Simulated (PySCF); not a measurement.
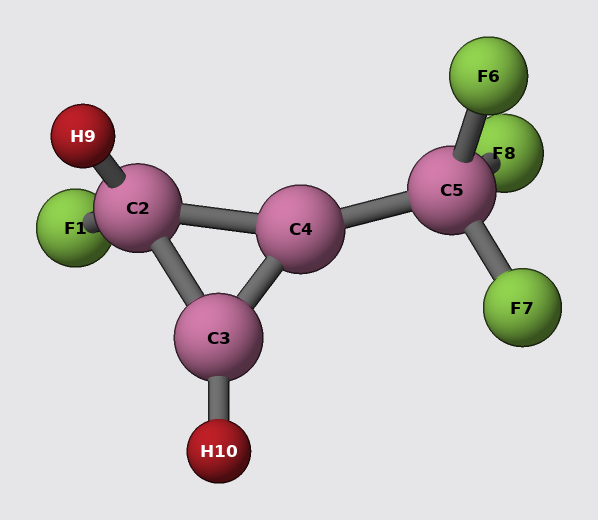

Geometry: a frame of a GFN2-xTB molecular-dynamics simulation, not a minimum. Properties computed with GIAO PBE0/pcSseg-1 NMR shielding, non-relativistic, gas phase (PySCF 2.14.0). Principal shieldings σ11 ≤ σ22 ≤ σ33, span Ω = σ33 − σ11, skew κ = 3(σiso − σ22)/Ω.

> Which C atom has the most anisotropic shielding?

C3, with a span of 289 ppm.

Give the shielding tensors of the C atoms.

| atom | σ11 | σ22 | σ33 | σiso | Ω | κ |
| --- | --- | --- | --- | --- | --- | --- |
| C2 | 71.9 | 77.4 | 206.1 | 118.5 | 134.3 | 0.92 |
| C3 | −107.0 | 36.9 | 182.0 | 37.3 | 288.9 | 0.00 |
| C4 | −92.9 | 55.3 | 167.0 | 43.1 | 259.8 | −0.14 |
| C5 | 43.8 | 55.0 | 67.8 | 55.6 | 24.0 | 0.07 |

Shieldings and span in ppm.

Cost: the PBE0/pcSseg-1 NMR shielding run behind this (10 atoms in its input) needed 13 s on one thread of Intel Xeon Platinum 8488C, with a peak memory of 0.72 GiB. The host was shared with other jobs.
